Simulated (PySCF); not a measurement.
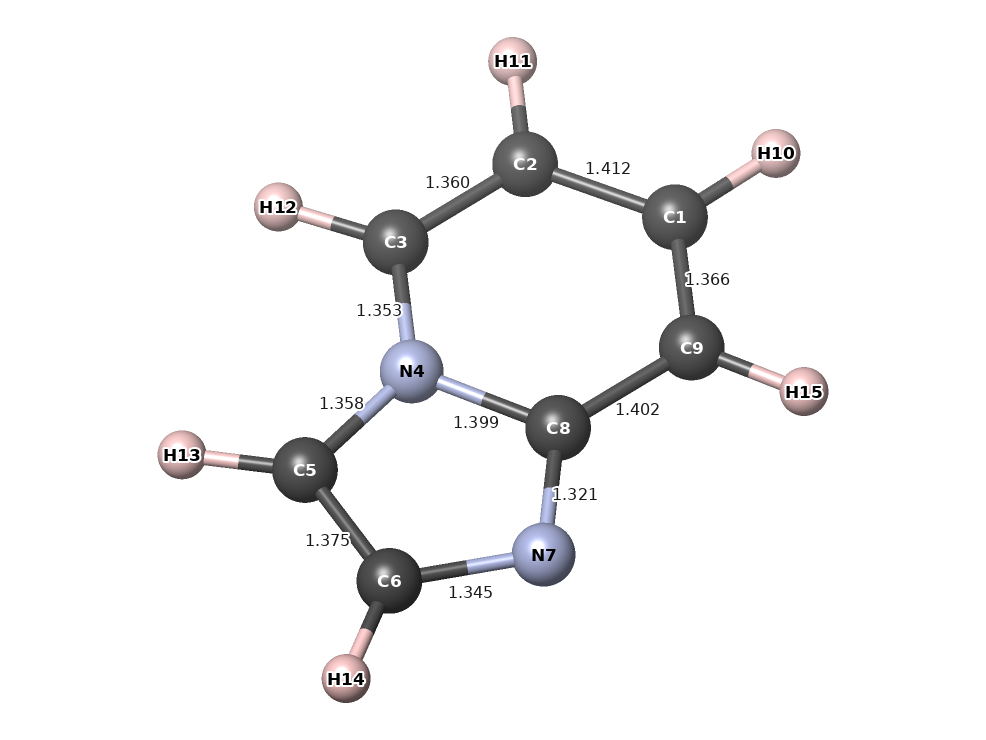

Bond lengths are marked in Å; every bond is drawn as one stick. Computed geometry: GFN2-xTB optimisation. No frequency run is at hand to confirm it as a minimum.

Q: Assign a bond order to each marked bond.

A: C1–C2 aromatic; C1–C9 aromatic; C2–C3 aromatic; C3–N4 aromatic; N4–C5 aromatic; N4–C8 aromatic; C5–C6 aromatic; C6–N7 aromatic; N7–C8 aromatic; C8–C9 aromatic.

Q: Give the structure as SMILES.

A: c1ccn2ccnc2c1

The PBE0/pcSseg-1 NMR shielding run behind this (15 atoms in its input) took 32 s of wall time on one thread (processor not recorded).
